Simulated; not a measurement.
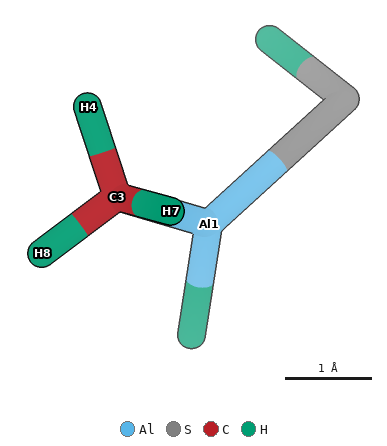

Figure 1. The starting structure (stick view, seen at a tilt; atoms are numbered from 1 in the order of the input). Sticks mark near contacts.

**Molecular dynamics, with input and output: CH₅AlS (part 1 of 3)**

The run: molecular dynamics of CH₅AlS. Method and program: RKS r2SCAN-D4/def2-SVP.

It belongs to a series of runs on one base structure; here: dynamics from the highest image of the converged band. Figures and captions count atoms from 1; the log counts them from 0 in places.

### Log
```
Engine: dft, x86_64-unknown-linux-gnu
Functional definition: r2SCAN
  parameter k0 = 0.174
  parameter k1 = 0.065
  parameter a1 = 4.9479
  exchange = r2scan_x(k0 = k0, k1 = k1, a1 = a1)
  correlation = r2scan_c
846 factors; their error is unknown
mean field evaluation 1: about -18536.8433 eV, gradient 5.1e1 eV
mean field evaluation 2: about -18530.7290 eV, gradient 6.4e1 eV
mean field evaluation 4: about -18543.3594 eV, gradient 2.5e0 eV
mean field evaluation 8: about -18543.3739 eV, gradient 3.4e-2 eV
mean field evaluation 16: about -18543.3292 eV, gradient 8.0e-6 eV
mean field -18543.32919292 eV, -681.4547787199 hartree, gradient 7.7e-6 eV, S^2 0.000000; 0 other end points of the search recorded, 0 dependent functions left out
the calculation of the forces begins
reference -18543.32920338 eV, -681.4547791042 hartree; 20, 20 occupied and 55, 55 virtual orbitals, 846 factors
md step     0: t =     0.00 fs  T =   100.0 K  F+E_penalty+E_count = -18543.36096134 eV  E_kin = 0.077556 eV  conserved = -18543.28340534 eV  (27 SCF iters)
these checks for a lower state are left out or cut short: starts, cluster_reference, orbital_swaps, neighbouring_geometries, increment
846 factors; their error is unknown
mean field -18543.32686948 eV, -681.4546933352 hartree, gradient 1.3e-5 eV, S^2 0.000000; 0 other end points of the search recorded, 0 dependent functions left out
the calculation of the forces begins
reference -18543.32687993 eV, -681.4546937192 hartree; 20, 20 occupied and 55, 55 virtual orbitals, 846 factors
md step     1: t =     0.50 fs  T =    97.0 K  F+E_penalty+E_count = -18543.35862962 eV  E_kin = 0.075258 eV  conserved = -18543.28337143 eV  (30 SCF iters)
[... from here on the SCF iterations and repeated set-up lines of each step are left out, up to the last step ...]
md step     2: t =     1.00 fs  T =    89.0 K  F+E_penalty+E_count = -18543.35227988 eV  E_kin = 0.069035 eV  conserved = -18543.28324481 eV  (30 SCF iters)
md step     3: t =     1.50 fs  T =    78.5 K  F+E_penalty+E_count = -18543.34393533 eV  E_kin = 0.060871 eV  conserved = -18543.28306417 eV  (30 SCF iters)
md step     4: t =     2.00 fs  T =    69.0 K  F+E_penalty+E_count = -18543.33642242 eV  E_kin = 0.053522 eV  conserved = -18543.28290027 eV  (29 SCF iters)
md step     5: t =     2.50 fs  T =    63.8 K  F+E_penalty+E_count = -18543.33227896 eV  E_kin = 0.049454 eV  conserved = -18543.28282521 eV  (29 SCF iters)
md step     6: t =     3.00 fs  T =    64.2 K  F+E_penalty+E_count = -18543.33266490 eV  E_kin = 0.049793 eV  conserved = -18543.28287195 eV  (23 SCF iters)
md step     7: t =     3.50 fs  T =    69.4 K  F+E_penalty+E_count = -18543.33686392 eV  E_kin = 0.053849 eV  conserved = -18543.28301513 eV  (30 SCF iters)
md step     8: t =     4.00 fs  T =    76.7 K  F+E_penalty+E_count = -18543.34266124 eV  E_kin = 0.059474 eV  conserved = -18543.28318704 eV  (30 SCF iters)
md step     9: t =     4.50 fs  T =    82.6 K  F+E_penalty+E_count = -18543.34736505 eV  E_kin = 0.064049 eV  conserved = -18543.28331628 eV  (30 SCF iters)
md step    10: t =     5.00 fs  T =    84.5 K  F+E_penalty+E_count = -18543.34890319 eV  E_kin = 0.065543 eV  conserved = -18543.28336057 eV  (30 SCF iters)
md step    11: t =     5.50 fs  T =    81.5 K  F+E_penalty+E_count = -18543.34649859 eV  E_kin = 0.063182 eV  conserved = -18543.28331651 eV  (30 SCF iters)
md step    12: t =     6.00 fs  T =    74.2 K  F+E_penalty+E_count = -18543.34075498 eV  E_kin = 0.057545 eV  conserved = -18543.28320993 eV  (30 SCF iters)
md step    13: t =     6.50 fs  T =    64.7 K  F+E_penalty+E_count = -18543.33328143 eV  E_kin = 0.050203 eV  conserved = -18543.28307885 eV  (29 SCF iters)
md step    14: t =     7.00 fs  T =    55.6 K  F+E_penalty+E_count = -18543.32610473 eV  E_kin = 0.043145 eV  conserved = -18543.28296015 eV  (30 SCF iters)
md step    15: t =     7.50 fs  T =    49.3 K  F+E_penalty+E_count = -18543.32108408 eV  E_kin = 0.038202 eV  conserved = -18543.28288168 eV  (23 SCF iters)
md step    16: t =     8.00 fs  T =    47.2 K  F+E_penalty+E_count = -18543.31945867 eV  E_kin = 0.036599 eV  conserved = -18543.28285946 eV  (24 SCF iters)
md step    17: t =     8.50 fs  T =    49.9 K  F+E_penalty+E_count = -18543.32158214 eV  E_kin = 0.038685 eV  conserved = -18543.28289734 eV  (22 SCF iters)
md step    18: t =     9.00 fs  T =    56.6 K  F+E_penalty+E_count = -18543.32685683 eV  E_kin = 0.043869 eV  conserved = -18543.28298745 eV  (29 SCF iters)
md step    19: t =     9.50 fs  T =    65.4 K  F+E_penalty+E_count = -18543.33386294 eV  E_kin = 0.050752 eV  conserved = -18543.28311090 eV  (27 SCF iters)
md step    20: t =    10.00 fs  T =    74.1 K  F+E_penalty+E_count = -18543.34067021 eV  E_kin = 0.057432 eV  conserved = -18543.28323870 eV  (30 SCF iters)
md step    21: t =    10.50 fs  T =    79.9 K  F+E_penalty+E_count = -18543.34530725 eV  E_kin = 0.061972 eV  conserved = -18543.28333526 eV  (30 SCF iters)
md step    22: t =    11.00 fs  T =    81.2 K  F+E_penalty+E_count = -18543.34632712 eV  E_kin = 0.062961 eV  conserved = -18543.28336580 eV  (30 SCF iters)
md step    23: t =    11.50 fs  T =    77.4 K  F+E_penalty+E_count = -18543.34334235 eV  E_kin = 0.060033 eV  conserved = -18543.28330932 eV  (30 SCF iters)
md step    24: t =    12.00 fs  T =    69.8 K  F+E_penalty+E_count = -18543.33732683 eV  E_kin = 0.054153 eV  conserved = -18543.28317342 eV  (30 SCF iters)
md step    25: t =    12.50 fs  T =    61.2 K  F+E_penalty+E_count = -18543.33046554 eV  E_kin = 0.047464 eV  conserved = -18543.28300186 eV  (30 SCF iters)
md step    26: t =    13.00 fs  T =    54.9 K  F+E_penalty+E_count = -18543.32545720 eV  E_kin = 0.042594 eV  conserved = -18543.28286322 eV  (30 SCF iters)
md step    27: t =    13.50 fs  T =    53.7 K  F+E_penalty+E_count = -18543.32445840 eV  E_kin = 0.041639 eV  conserved = -18543.28281941 eV  (28 SCF iters)
md step    28: t =    14.00 fs  T =    58.4 K  F+E_penalty+E_count = -18543.32814651 eV  E_kin = 0.045256 eV  conserved = -18543.28289083 eV  (29 SCF iters)
md step    29: t =    14.50 fs  T =    67.5 K  F+E_penalty+E_count = -18543.33541418 eV  E_kin = 0.052370 eV  conserved = -18543.28304369 eV  (29 SCF iters)
md step    30: t =    15.00 fs  T =    78.2 K  F+E_penalty+E_count = -18543.34387945 eV  E_kin = 0.060669 eV  conserved = -18543.28321007 eV  (30 SCF iters)
md step    31: t =    15.50 fs  T =    87.2 K  F+E_penalty+E_count = -18543.35091893 eV  E_kin = 0.067595 eV  conserved = -18543.28332441 eV  (29 SCF iters)
md step    32: t =    16.00 fs  T =    92.0 K  F+E_penalty+E_count = -18543.35467980 eV  E_kin = 0.071328 eV  conserved = -18543.28335223 eV  (30 SCF iters)
md step    33: t =    16.50 fs  T =    92.0 K  F+E_penalty+E_count = -18543.35463779 eV  E_kin = 0.071342 eV  conserved = -18543.28329611 eV  (30 SCF iters)
md step    34: t =    17.00 fs  T =    88.2 K  F+E_penalty+E_count = -18543.35158793 eV  E_kin = 0.068403 eV  conserved = -18543.28318478 eV  (30 SCF iters)
md step    35: t =    17.50 fs  T =    82.7 K  F+E_penalty+E_count = -18543.34721818 eV  E_kin = 0.064161 eV  conserved = -18543.28305688 eV  (30 SCF iters)
md step    36: t =    18.00 fs  T =    78.1 K  F+E_penalty+E_count = -18543.34351099 eV  E_kin = 0.060563 eV  conserved = -18543.28294757 eV  (30 SCF iters)
md step    37: t =    18.50 fs  T =    76.5 K  F+E_penalty+E_count = -18543.34218310 eV  E_kin = 0.059302 eV  conserved = -18543.28288138 eV  (29 SCF iters)
md step    38: t =    19.00 fs  T =    79.2 K  F+E_penalty+E_count = -18543.34428427 eV  E_kin = 0.061414 eV  conserved = -18543.28287027 eV  (27 SCF iters)
md step    39: t =    19.50 fs  T =    86.5 K  F+E_penalty+E_count = -18543.34999558 eV  E_kin = 0.067081 eV  conserved = -18543.28291449 eV  (29 SCF iters)
md step    40: t =    20.00 fs  T =    97.5 K  F+E_penalty+E_count = -18543.35862000 eV  E_kin = 0.075616 eV  conserved = -18543.28300430 eV  (29 SCF iters)
md step    41: t =    20.50 fs  T =   110.4 K  F+E_penalty+E_count = -18543.36874072 eV  E_kin = 0.085619 eV  conserved = -18543.28312130 eV  (28 SCF iters)
md step    42: t =    21.00 fs  T =   122.9 K  F+E_penalty+E_count = -18543.37852416 eV  E_kin = 0.095285 eV  conserved = -18543.28323932 eV  (29 SCF iters)
md step    43: t =    21.50 fs  T =   132.6 K  F+E_penalty+E_count = -18543.38614588 eV  E_kin = 0.102819 eV  conserved = -18543.28332670 eV  (28 SCF iters)
md step    44: t =    22.00 fs  T =   137.9 K  F+E_penalty+E_count = -18543.39029415 eV  E_kin = 0.106942 eV  conserved = -18543.28335236 eV  (28 SCF iters)
md step    45: t =    22.50 fs  T =   138.4 K  F+E_penalty+E_count = -18543.39064678 eV  E_kin = 0.107349 eV  conserved = -18543.28329748 eV  (29 SCF iters)
md step    46: t =    23.00 fs  T =   135.3 K  F+E_penalty+E_count = -18543.38813826 eV  E_kin = 0.104968 eV  conserved = -18543.28316994 eV  (28 SCF iters)
md step    47: t =    23.50 fs  T =   131.3 K  F+E_penalty+E_count = -18543.38480704 eV  E_kin = 0.101795 eV  conserved = -18543.28301165 eV  (29 SCF iters)
md step    48: t =    24.00 fs  T =   129.3 K  F+E_penalty+E_count = -18543.38312993 eV  E_kin = 0.100242 eV  conserved = -18543.28288767 eV  (29 SCF iters)
md step    49: t =    24.50 fs  T =   131.7 K  F+E_penalty+E_count = -18543.38502422 eV  E_kin = 0.102168 eV  conserved = -18543.28285573 eV  (28 SCF iters)
md step    50: t =    25.00 fs  T =   139.3 K  F+E_penalty+E_count = -18543.39097879 eV  E_kin = 0.108046 eV  conserved = -18543.28293249 eV  (29 SCF iters)
md step    51: t =    25.50 fs  T =   150.5 K  F+E_penalty+E_count = -18543.39980731 eV  E_kin = 0.116725 eV  conserved = -18543.28308227 eV  (29 SCF iters)
md step    52: t =    26.00 fs  T =   162.4 K  F+E_penalty+E_count = -18543.40918876 eV  E_kin = 0.125952 eV  conserved = -18543.28323726 eV  (29 SCF iters)
md step    53: t =    26.50 fs  T =   172.0 K  F+E_penalty+E_count = -18543.41669441 eV  E_kin = 0.133360 eV  conserved = -18543.28333473 eV  (29 SCF iters)
md step    54: t =    27.00 fs  T =   177.2 K  F+E_penalty+E_count = -18543.42075456 eV  E_kin = 0.137410 eV  conserved = -18543.28334469 eV  (29 SCF iters)
md step    55: t =    27.50 fs  T =   177.8 K  F+E_penalty+E_count = -18543.42114404 eV  E_kin = 0.137869 eV  conserved = -18543.28327465 eV  (30 SCF iters)
md step    56: t =    28.00 fs  T =   175.0 K  F+E_penalty+E_count = -18543.41889340 eV  E_kin = 0.135736 eV  conserved = -18543.28315733 eV  (29 SCF iters)
md step    57: t =    28.50 fs  T =   171.2 K  F+E_penalty+E_count = -18543.41579970 eV  E_kin = 0.132767 eV  conserved = -18543.28303276 eV  (28 SCF iters)
md step    58: t =    29.00 fs  T =   168.7 K  F+E_penalty+E_count = -18543.41380488 eV  E_kin = 0.130870 eV  conserved = -18543.28293477 eV  (28 SCF iters)
md step    59: t =    29.50 fs  T =   169.6 K  F+E_penalty+E_count = -18543.41445745 eV  E_kin = 0.131573 eV  conserved = -18543.28288420 eV  (28 SCF iters)
md step    60: t =    30.00 fs  T =   174.9 K  F+E_penalty+E_count = -18543.41856876 eV  E_kin = 0.135680 eV  conserved = -18543.28288853 eV  (29 SCF iters)
md step    61: t =    30.50 fs  T =   184.6 K  F+E_penalty+E_count = -18543.42608309 eV  E_kin = 0.143139 eV  conserved = -18543.28294405 eV  (29 SCF iters)
md step    62: t =    31.00 fs  T =   197.4 K  F+E_penalty+E_count = -18543.43613256 eV  E_kin = 0.153094 eV  conserved = -18543.28303840 eV  (29 SCF iters)
md step    63: t =    31.50 fs  T =   211.6 K  F+E_penalty+E_count = -18543.44724059 eV  E_kin = 0.164089 eV  conserved = -18543.28315150 eV  (29 SCF iters)
md step    64: t =    32.00 fs  T =   224.9 K  F+E_penalty+E_count = -18543.45765207 eV  E_kin = 0.174396 eV  conserved = -18543.28325649 eV  (29 SCF iters)
md step    65: t =    32.50 fs  T =   235.2 K  F+E_penalty+E_count = -18543.46577007 eV  E_kin = 0.182448 eV  conserved = -18543.28332222 eV  (28 SCF iters)
md step    66: t =    33.00 fs  T =   241.5 K  F+E_penalty+E_count = -18543.47064635 eV  E_kin = 0.187325 eV  conserved = -18543.28332090 eV  (29 SCF iters)
md step    67: t =    33.50 fs  T =   243.9 K  F+E_penalty+E_count = -18543.47239884 eV  E_kin = 0.189157 eV  conserved = -18543.28324173 eV  (29 SCF iters)
md step    68: t =    34.00 fs  T =   244.0 K  F+E_penalty+E_count = -18543.47235148 eV  E_kin = 0.189248 eV  conserved = -18543.28310383 eV  (29 SCF iters)
md step    69: t =    34.50 fs  T =   244.7 K  F+E_penalty+E_count = -18543.47270693 eV  E_kin = 0.189748 eV  conserved = -18543.28295882 eV  (29 SCF iters)
md step    70: t =    35.00 fs  T =   248.7 K  F+E_penalty+E_count = -18543.47573811 eV  E_kin = 0.192866 eV  conserved = -18543.28287193 eV  (29 SCF iters)
md step    71: t =    35.50 fs  T =   257.8 K  F+E_penalty+E_count = -18543.48279441 eV  E_kin = 0.199907 eV  conserved = -18543.28288758 eV  (28 SCF iters)
md step    72: t =    36.00 fs  T =   271.6 K  F+E_penalty+E_count = -18543.49363625 eV  E_kin = 0.210635 eV  conserved = -18543.28300138 eV  (29 SCF iters)
md step    73: t =    36.50 fs  T =   288.0 K  F+E_penalty+E_count = -18543.50650629 eV  E_kin = 0.223345 eV  conserved = -18543.28316104 eV  (29 SCF iters)
md step    74: t =    37.00 fs  T =   303.8 K  F+E_penalty+E_count = -18543.51892014 eV  E_kin = 0.235623 eV  conserved = -18543.28329668 eV  (28 SCF iters)
md step    75: t =    37.50 fs  T =   316.4 K  F+E_penalty+E_count = -18543.52873189 eV  E_kin = 0.245374 eV  conserved = -18543.28335755 eV  (29 SCF iters)
md step    76: t =    38.00 fs  T =   324.4 K  F+E_penalty+E_count = -18543.53492753 eV  E_kin = 0.251596 eV  conserved = -18543.28333125 eV  (28 SCF iters)
md step    77: t =    38.50 fs  T =   328.3 K  F+E_penalty+E_count = -18543.53784285 eV  E_kin = 0.254603 eV  conserved = -18543.28324010 eV  (28 SCF iters)
md step    78: t =    39.00 fs  T =   329.7 K  F+E_penalty+E_count = -18543.53884537 eV  E_kin = 0.255722 eV  conserved = -18543.28312343 eV  (28 SCF iters)
md step    79: t =    39.50 fs  T =   331.0 K  F+E_penalty+E_count = -18543.53973621 eV  E_kin = 0.256717 eV  conserved = -18543.28301953 eV  (29 SCF iters)
md step    80: t =    40.00 fs  T =   334.2 K  F+E_penalty+E_count = -18543.54215001 eV  E_kin = 0.259196 eV  conserved = -18543.28295435 eV  (30 SCF iters)
md step    81: t =    40.50 fs  T =   340.7 K  F+E_penalty+E_count = -18543.54713395 eV  E_kin = 0.264195 eV  conserved = -18543.28293866 eV  (29 SCF iters)
md step    82: t =    41.00 fs  T =   350.7 K  F+E_penalty+E_count = -18543.55496120 eV  E_kin = 0.271990 eV  conserved = -18543.28297077 eV  (28 SCF iters)
md step    83: t =    41.50 fs  T =   363.7 K  F+E_penalty+E_count = -18543.56514565 eV  E_kin = 0.282105 eV  conserved = -18543.28304092 eV  (29 SCF iters)
md step    84: t =    42.00 fs  T =   378.4 K  F+E_penalty+E_count = -18543.57659478 eV  E_kin = 0.293461 eV  conserved = -18543.28313427 eV  (28 SCF iters)
md step    85: t =    42.50 fs  T =   392.8 K  F+E_penalty+E_count = -18543.58785388 eV  E_kin = 0.304622 eV  conserved = -18543.28323152 eV  (28 SCF iters)
md step    86: t =    43.00 fs  T =   405.0 K  F+E_penalty+E_count = -18543.59742396 eV  E_kin = 0.314115 eV  conserved = -18543.28330935 eV  (29 SCF iters)
md step    87: t =    43.50 fs  T =   413.6 K  F+E_penalty+E_count = -18543.60413825 eV  E_kin = 0.320795 eV  conserved = -18543.28334312 eV  (29 SCF iters)
md step    88: t =    44.00 fs  T =   418.1 K  F+E_penalty+E_count = -18543.60754233 eV  E_kin = 0.324227 eV  conserved = -18543.28331528 eV  (29 SCF iters)
md step    89: t =    44.50 fs  T =   419.0 K  F+E_penalty+E_count = -18543.60814940 eV  E_kin = 0.324923 eV  conserved = -18543.28322677 eV  (29 SCF iters)
md step    90: t =    45.00 fs  T =   418.1 K  F+E_penalty+E_count = -18543.60739786 eV  E_kin = 0.324292 eV  conserved = -18543.28310577 eV  (29 SCF iters)
md step    91: t =    45.50 fs  T =   418.0 K  F+E_penalty+E_count = -18543.60719640 eV  E_kin = 0.324194 eV  conserved = -18543.28300279 eV  (29 SCF iters)
md step    92: t =    46.00 fs  T =   420.6 K  F+E_penalty+E_count = -18543.60914608 eV  E_kin = 0.326178 eV  conserved = -18543.28296811 eV  (28 SCF iters)
md step    93: t =    46.50 fs  T =   426.5 K  F+E_penalty+E_count = -18543.61378092 eV  E_kin = 0.330758 eV  conserved = -18543.28302318 eV  (28 SCF iters)
md step    94: t =    47.00 fs  T =   434.7 K  F+E_penalty+E_count = -18543.62025287 eV  E_kin = 0.337108 eV  conserved = -18543.28314500 eV  (28 SCF iters)
md step    95: t =    47.50 fs  T =   442.8 K  F+E_penalty+E_count = -18543.62668127 eV  E_kin = 0.343403 eV  conserved = -18543.28327835 eV  (28 SCF iters)
```

Time and hardware: the r2SCAN-D4/def2-SVP dynamics run behind this (8 atoms in its input) took 5.9 min of wall time on 2 threads of Intel Xeon Platinum 8259CL (Skylake/Cascade Lake), with a peak memory of 0.16 GiB. The command was `dft run input.yaml --threads 2 --pin off --max-ram 3072MiB --backend cpu --events-out ev --progress --plain --runs-dir out`. The host was shared with other jobs. The program was a development build.
